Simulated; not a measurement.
## C2H3ClO2Zr: geometry relaxation

- system: C2H3ClO2Zr
- method: RKS PBE-D4/def2-SVP

Figures and captions count atoms from 1; the log counts them from 0 in places.

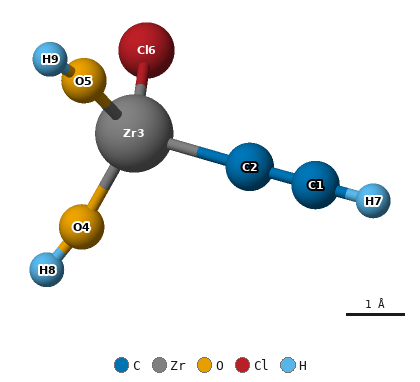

The input geometry (ball-and-stick view, seen at a tilt; atoms are numbered from 1 in the order of the input). Sticks mark near contacts. Bond lengths as drawn: Cl–Zr 2.38 Å, C–C 1.24 Å, C–H 1.08 Å, C–Zr 2.19 Å, H–O 0.97 Å and O–Zr 1.91 Å.

**The input**
```yaml
crystal:
  periodic: [false, false, false]
  atoms:
    - { symbol: C, position_ang: [2.408284, -0.369589, -1.272188] }
    - { symbol: C, position_ang: [1.307483, -0.11709, -0.762695] }
    - { symbol: Zr, position_ang: [-0.646563, 0.360221, 0.114682] }
    - { symbol: O, position_ang: [-1.771536, -1.159222, -0.168421] }
    - { symbol: O, position_ang: [-0.355466, 0.704812, 1.972398] }
    - { symbol: Cl, position_ang: [-1.55529, 2.279086, -0.955031] }
    - { symbol: H, position_ang: [3.370948, -0.587426, -1.720359] }
    - { symbol: H, position_ang: [-2.397371, -1.896153, -0.144526] }
    - { symbol: H, position_ang: [-0.360468, 0.785361, 2.93614] }
basis:
  gaussian: { orbitals: def2-SVP }
hamiltonian:
  xc: pbe
  dispersion: d4
output:
  forces: true
relax:
  f_tol: 0.003
  max_steps: 120
```

Launch command:
```bash
dft run input.yaml --threads 1 --pin off --max-ram 2560MiB --backend cpu --events-out ev --progress --plain --runs-dir out
```

**Output**
```
The last accepted step is kept in [file] (removed where the run ends without a failure and the disk answers)
Engine: dft, aarch64-unknown-linux-gnu
Functional definition: PBE
  parameter kappa = 0.804
  parameter beta = 0.06672455060314922
  exchange = pbe_x(kappa = kappa, mu = beta*pi^2/3)
  correlation = pbe_c(beta = beta)
1249 factors; their error is unknown
mean field evaluation 1: about -19986.5388 eV, gradient 9.2e1 eV
mean field evaluation 2: about -19801.2879 eV, gradient 2.9e2 eV
mean field evaluation 4: about -19997.9232 eV, gradient 4.8e1 eV
mean field evaluation 8: about -20003.8770 eV, gradient 3.8e-1 eV
mean field evaluation 16: about -20003.8417 eV, gradient 2.2e-3 eV
mean field -20003.84168082 eV, -735.1276226791 hartree, gradient 1.4e-5 eV, S^2 0.000000; 0 other end points of the search recorded, 0 dependent functions left out
the calculation of the forces begins
reference -20003.84176578 eV, -735.1276258013 hartree; 30, 30 occupied and 90, 90 virtual orbitals, 1249 factors
relax step   1: F+E_penalty+E_count = -20004.06360503 eV  Δ(F+E_penalty+E_count) = +0.000e0 eV  max|allowed force component| = 1.231e-3 eV/Å  Δτ_max = 0.0000 Å  (31 SCF iters, accepted)
Total energy: -20004.06368999 eV, -735.1357813657 hartree
Atom 0 at     2.408284    -0.369589    -1.272188 Å, force    -0.000815     0.000414     0.000222 eV/Å
Atom 1 at     1.307483    -0.117090    -0.762695 Å, force     0.001088    -0.000496    -0.000454 eV/Å
Atom 2 at    -0.646563     0.360221     0.114682 Å, force     0.000048    -0.000848     0.001037 eV/Å
Atom 3 at    -1.771536    -1.159222    -0.168421 Å, force    -0.000151     0.000965     0.000946 eV/Å
Atom 4 at    -0.355466     0.704812     1.972398 Å, force    -0.001231    -0.000581    -0.001021 eV/Å
Atom 5 at    -1.555290     2.279086    -0.955031 Å, force     0.000588    -0.000108    -0.000283 eV/Å
Atom 6 at     3.370948    -0.587426    -1.720359 Å, force    -0.000113     0.000432    -0.000125 eV/Å
Atom 7 at    -2.397371    -1.896153    -0.144526 Å, force     0.000002    -0.000208    -0.000521 eV/Å
Atom 8 at    -0.360468     0.785361     2.936140 Å, force     0.000583     0.000431     0.000199 eV/Å
Dipole moment:    -0.134612    -0.490453     0.515430 e Å
```

**Key numbers**

- outcome: converged
- total energy: −20004.0637 eV
- mean-field energy: −20003.8418 eV
- largest force (length of the vector): 0.002 eV/Å
- hardware: 1 thread of Arm Neoverse V2, 24 GiB of memory available, shared host
- wall time: 4.2 s
- peak memory: 0.16 GiB

**Notes**

The input already met the tolerances, so nothing moved. 
